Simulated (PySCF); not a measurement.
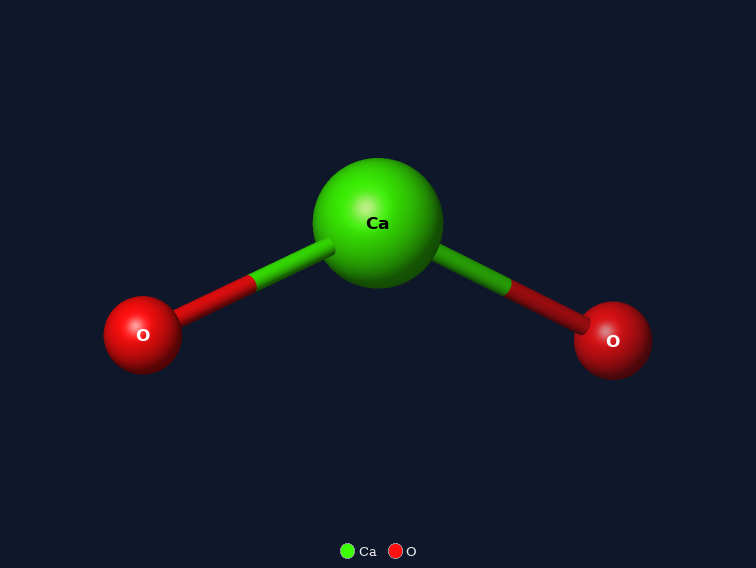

Every bond is drawn as one stick, whatever its order.

State: neutral, triplet. The computed structure is the end point of a B3LYP/def2-TZVP optimisation.

Give the formula.

CaO₂, 3 atoms: 1 calcium and 2 oxygen.

Write the SMILES.

[O][Ca][O]

Give the symmetry (Schoenflies symbol).

C2v.

How many bonds of each kind are drawn?

2 Ca–O.

More results for the same structure follow; atom numbers are the same in all pictures, views and colours differ.

**Geometry**

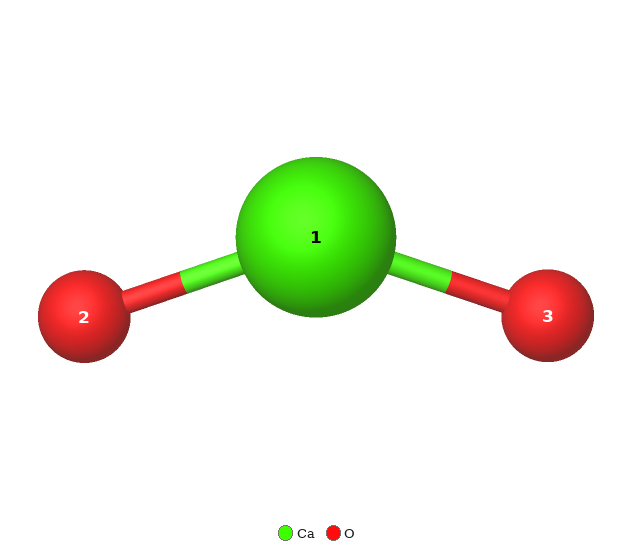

Which atoms are bonded, and how long are the bonds?

```json
{"bond": "Ca1–O2", "length (Å)": "2.104"}
{"bond": "Ca1–O3", "length (Å)": "2.104"}
```

**Dipole moment**

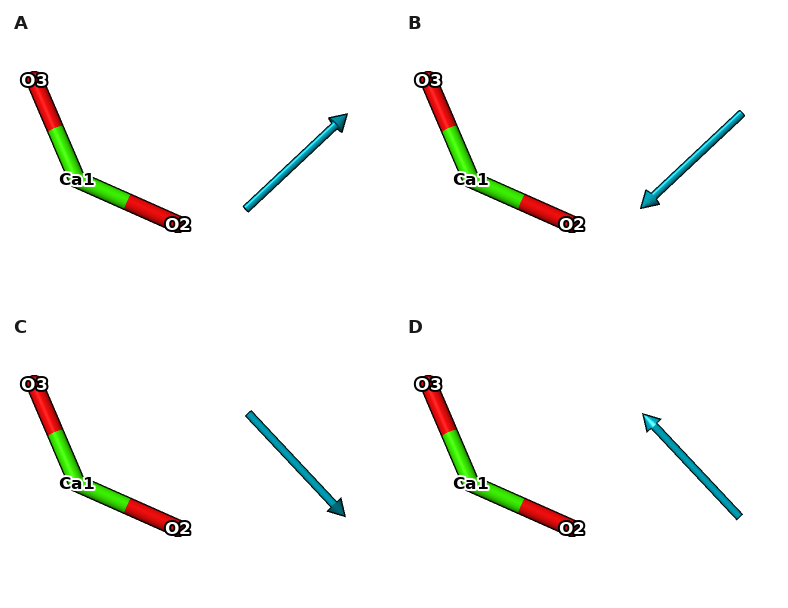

The same molecule four times, each with an arrow. Method: UKS-based B3LYP, Ca def2-TZVP, O def2-TZVP; non-relativistic; density fitting (PySCF 2.14.0).

Which arrow points along the dipole moment, from the negative to the positive end?

B. The dipole moment is 5.13 D; it points from the side of O2, O3 to the side of Ca1 (the outermost atoms at the two ends).

**Vibrations**

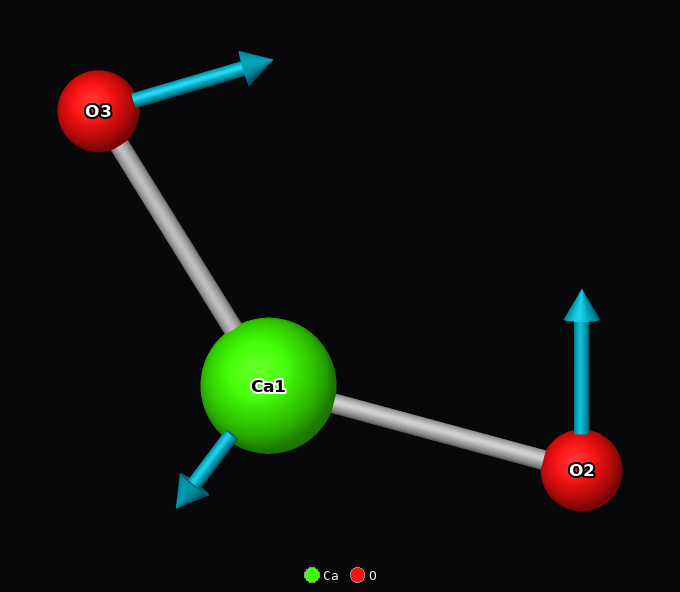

The arrows show one normal mode. Harmonic vibrations computed with UKS-based B3LYP, Ca def2-TZVP, O def2-TZVP; non-relativistic; density fitting (PySCF 2.14.0) at a stationary point of the same level.

Describe the motion.

Mostly O–Ca–O bending.

At what wavenumber does it lie?

90 cm⁻¹, symmetry a1 in C2v, infrared intensity 77 km/mol; it is mode 1 of 3 counted from the lowest.

**Spin distribution**

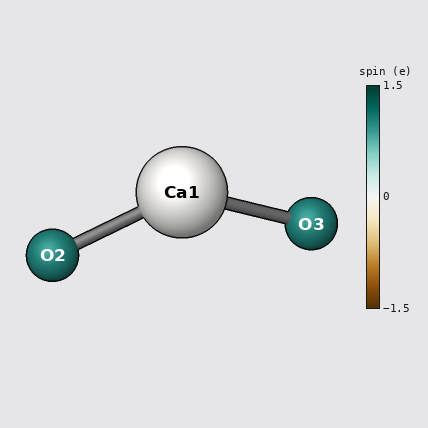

Atoms are coloured by their Mulliken spin populations. Level of theory: UKS-based B3LYP, Ca def2-TZVP, O def2-TZVP; non-relativistic; density fitting (PySCF 2.14.0).

Give the Mulliken spin populations atom by atom.

| atom | value (e) |
| --- | --- |
| Ca1 | −0.01 |
| O2 | 1.01 |
| O3 | 1.01 |

**Charges**

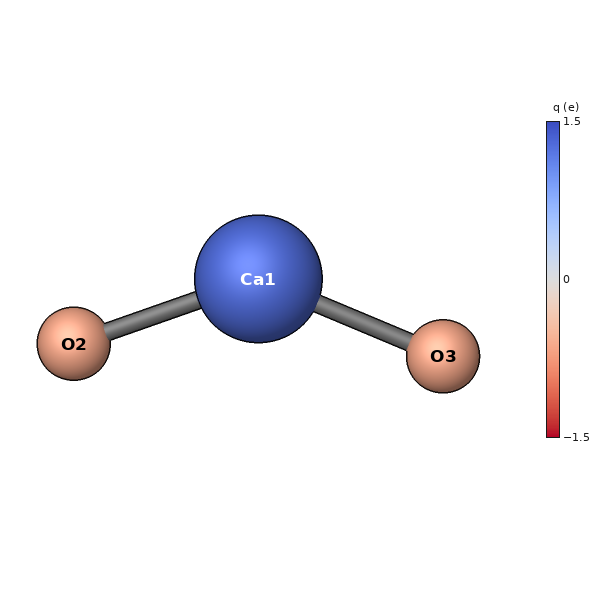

Atoms are coloured by their Mulliken charges. Level of theory: UKS-based B3LYP, Ca def2-TZVP, O def2-TZVP; non-relativistic; density fitting (PySCF 2.14.0).

Give the Mulliken charges atom by atom.

```
atom  value (e)
 Ca1       1.26
  O2      −0.63
  O3      −0.63
```

This isn't the lowest structure that the search found: a singlet minimum of C2v symmetry lies 50 kJ/mol lower at the level of the geometry. Mulliken values depend strongly on the basis set.

Timing: one of the runs behind this, made with PySCF (3 atoms in its input), took 24 s of wall time on 4 threads of Arm Neoverse V2. The host was shared, so the time is rough.
